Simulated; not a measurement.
# CH9BSi: the cost of one run

Method: RKS PBE/6-31G*.

## 1. Starting point

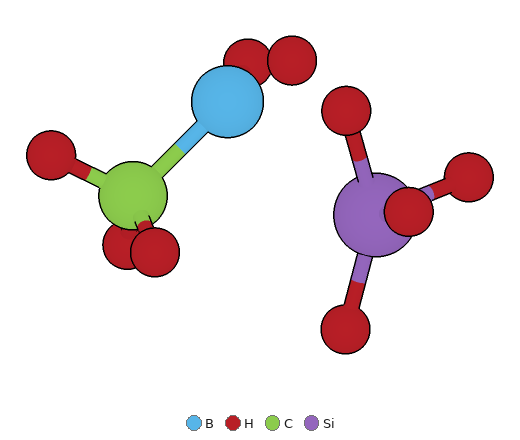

Start, viewed from a chosen angle; boron blue, hydrogen red, carbon green, silicon purple.

Coordinates:

```xyz
12

B     0.0000    0.0000    0.0000
H     0.0000    0.0000    1.5400
C     1.3856    0.0000   -0.8000
H     1.7152   -1.0462   -0.9702
H     1.2491    0.5080   -1.7774
H     2.1552    0.5381   -0.2082
H    -1.0305    0.0000   -0.5950
Si    0.1008    2.1328    0.7095
H     0.6771    2.1737    2.0503
H     0.9351    2.9107   -0.2019
H    -1.2441    2.7001    0.7410
H     0.0412    0.8710    1.6809
```

## 2. A restrained relaxation towards end A

Springs on the bonds that form and break draw the guess towards this end; the thresholds are loose.

Contents of input.yaml:

```yaml
crystal:
  periodic: [false, false, false]
  atoms:
    - { symbol: B, position_ang: [0.0, 0.0, 0.0] }
    - { symbol: H, position_ang: [0.0, 0.0, 1.54] }
    - { symbol: C, position_ang: [1.3856, 0.0, -0.8] }
    - { symbol: H, position_ang: [1.7152, -1.0462, -0.9702] }
    - { symbol: H, position_ang: [1.2491, 0.508, -1.7774] }
    - { symbol: H, position_ang: [2.1552, 0.5381, -0.2082] }
    - { symbol: H, position_ang: [-1.0305, 0.0, -0.595] }
    - { symbol: Si, position_ang: [0.1008, 2.1328, 0.7095] }
    - { symbol: H, position_ang: [0.6771, 2.1737, 2.0503] }
    - { symbol: H, position_ang: [0.9351, 2.9107, -0.2019] }
    - { symbol: H, position_ang: [-1.2441, 2.7001, 0.741] }
    - { symbol: H, position_ang: [0.0412, 0.871, 1.6809] }
basis:
  gaussian: { orbitals: "6-31G*" }
hamiltonian:
  xc: pbe
relax:
  f_tol: 0.15
  max_steps: 25
  restrain:
    - { distance: [0, 7], at: 3.15, k: 30.0 }
    - { distance: [11, 1], at: 1.86, k: 30.0 }
    - { distance: [0, 1], at: 1.19, k: 30.0 }
    - { distance: [11, 7], at: 1.46, k: 30.0 }
```

Command:

```
$ dft run input.yaml --threads 1 --pin off --max-ram 2048MiB --backend cpu --events-out ev --progress --plain --runs-dir out
```

Q: Estimate wall time and peak memory on 1 thread of Arm Neoverse V2, shared host.

About 20 s, with a peak of 0.13 GiB.
